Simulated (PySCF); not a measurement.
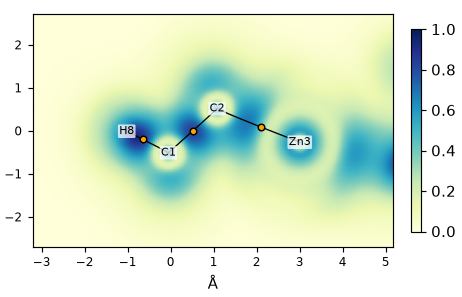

Figure 1: C4H10Zn, SMILES `CC[Zn]CC`. Localised orbital locator (LOL) in the plane of C1, C2, Zn3 and H8, with bond paths and bond critical points (dots).

Computed with PySCF, ωB97X/def2-SVP, geometry: GFN2-xTB. No frequency check shows the geometry to be a minimum. GFN2-xTB bond lengths at metals and heavier atoms can be off by up to 0.1 Å and shapes distorted, which carries into these values.

The calculation's input:

```python
import numpy as np
from pyscf import gto, scf, dft
from pyscf.scf import atom_ks, atom_hf
from scipy.linalg import block_diag

def solve(mol, dm0=None, hcore=None):
    mf = (dft.UKS if mol.spin else dft.RKS)(mol, xc='wb97x')
    mf.grids.level = 3
    mf = mf.density_fit(auxbasis='def2-universal-jkfit')
    mf.conv_tol, mf.max_cycle = 1e-8, 80
    if hcore is not None:
        mf.get_hcore = lambda *args: hcore
    mf.kernel(dm0)
    if not mf.converged:
        mf = mf.newton().run(mf.mo_coeff, mf.mo_occ, max_cycle=30)
    assert mf.converged, 'SCF not converged'
    return mf

mol = gto.M(atom='''
C     -3.00701     0.12786    -0.34875
C     -1.84255    -0.70526     0.18792
Zn     0.01592     0.22167     0.14512
C      2.03753     0.61142    -0.09326
C      2.76662    -0.72875    -0.20197
H     -3.17189     1.01488     0.26007
H     -2.82811     0.44766    -1.37408
H     -3.92966    -0.45745    -0.34026
H     -2.08806    -1.02814     1.20130
H     -1.76540    -1.61652    -0.41119
H      2.46463     1.17643     0.73526
H      2.23381     1.19099    -0.99620
H      2.39749    -1.31555    -1.04346
H      2.64486    -1.32083     0.70500
H      3.83728    -0.57309    -0.35352
''', basis='def2-svp', charge=0, spin=0, verbose=4)
mf = solve(mol)
mf.analyze()
# spherically averaged free atoms, for the promolecule
atm = atom_ks.get_atm_nrks(mol, xc='wb97x')
pro = block_diag(*[(atm[a[0]][2] * atm[a[0]][3]) @ atm[a[0]][2].T for a in mol._atom])
np.savez('result.npz', e=mf.e_tot, c=mf.mo_coeff, occ=mf.mo_occ, eps=mf.mo_energy, pro=pro, dip=mf.dip_moment(verbose=0), s2=mf.spin_square()[0])
```

Run with:

```sh
OMP_NUM_THREADS=1 python input.py
```

The run took 41 s on 1 thread of Arm Neoverse N1 (shared host), peak memory 0.59 GiB.

Partitions, critical points and surface values were worked out afterwards from this run's density.

> Rank the bonds in the plane by LOL at their critical points.

C1–H8: about 0.88; C1–C2: about 0.83; C2–Zn3: about 0.42. Values above 0.5 mark slow, localised electrons, as in shared pairs; low values at a critical point mark a polar or closed-shell contact whose critical point lies between the shells.

> Where along C1–H8 does the critical point lie?

0.68 Å from C1 and 0.42 Å from H8.
